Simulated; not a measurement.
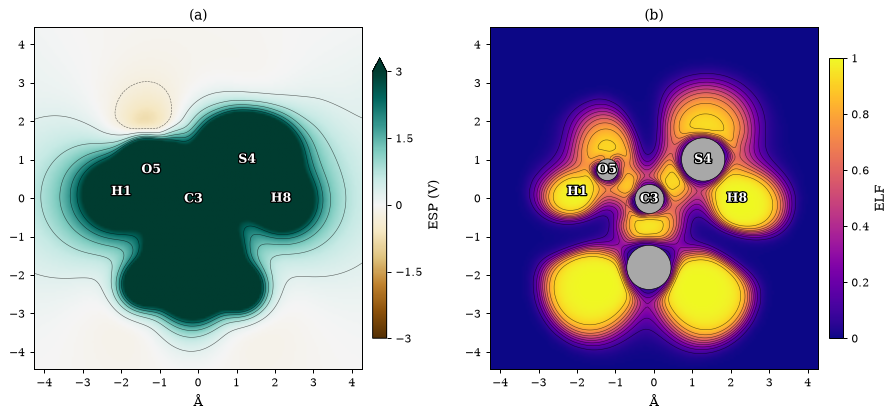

The picture shows: CH$_{4}$OSSi. (a) molecular electrostatic potential; (b) ELF on the plane of atoms C3, S4 and H8. Grey discs cover the atomic cores in the ELF map.

The product side of a reaction path; geometry: PBE0-D4/def2-TZVP.

Computed with an electronic-structure code, RKS PBE0-D4/def2-TZVPP.

Input file:

```
crystal:
  periodic: [false, false, false]
  atoms:
    - {symbol: H, position_ang: [-0.746587, 1.425723, -1.322451]}
    - {symbol: Si, position_ang: [0.198303, -1.084891, -0.719800]}
    - {symbol: C, position_ang: [-0.323309, 0.396336, 0.198413]}
    - {symbol: S, position_ang: [-0.496870, 0.515158, 1.919415]}
    - {symbol: O, position_ang: [-0.892857, 1.463828, -0.368790]}
    - {symbol: H, position_ang: [1.327862, -1.632900, 0.087634]}
    - {symbol: H, position_ang: [0.748788, -0.471591, -1.973930]}
    - {symbol: H, position_ang: [0.184769, -0.611664, 2.179409]}
basis:
  gaussian: {orbitals: def2-TZVPP}
hamiltonian: {xc: pbe0, dispersion: d4}
output: {orbitals: {seedname: orbitals}}
```

Run with:

```sh
dft run in.yaml --threads 4 --pin off --events-out ev --progress --plain --max-ram 9574MiB
```

Q: What does the map show?

A: The plane passes through H, C, S and O nuclei. C–O (1.34 Å): the ELF peaks at about 0.90 between the atoms; a polar covalent bond. C–S (1.73 Å): the ELF peaks at about 0.95 between the atoms: localised, covalent bonding. O–H (0.97 Å): the ELF climbs to about 1 towards the hydrogen, as it does in any bond to H; a covalent bond by its length. S–H (1.34 Å): the ELF climbs to about 1 towards the hydrogen. The ELF also peaks beside O5 and S4, away from the bonds: lone-pair regions. Outside the dense part of the molecule the potential is most negative (−0.8 V) near O5.

The PBE0-D4/def2-TZVPP run behind this (8 atoms in its input) took 1.1 s of wall time on 4 threads of Intel Xeon 6975P-C. The host was shared, so the time is rough. The program was a development build.
